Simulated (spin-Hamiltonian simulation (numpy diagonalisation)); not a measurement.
# EPR of Ag²⁺ as the crystal turns

Each point is a computed resonance of Ag²⁺ at 9.4 GHz for one direction of the field in the zy plane; larger points absorb more strongly. Spin S = 1/2; g⊥ = 2.0340 and g∥ = 2.2695. Nuclei are left out.

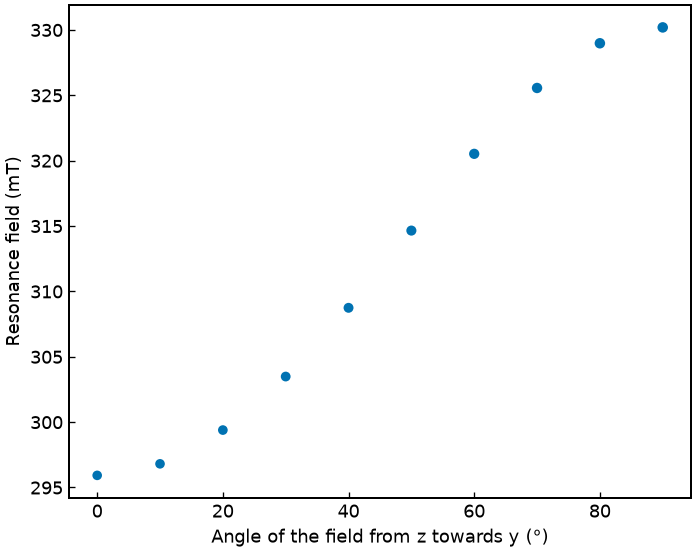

A spin 1/2 has one line at each angle. It sits at 295.9 mT with the field along z and at 330.2 mT along y, which gives g = 2.270 and 2.034 by hν = g μ_B B. In between g follows g² = gz² cos²θ + gy² sin²θ.
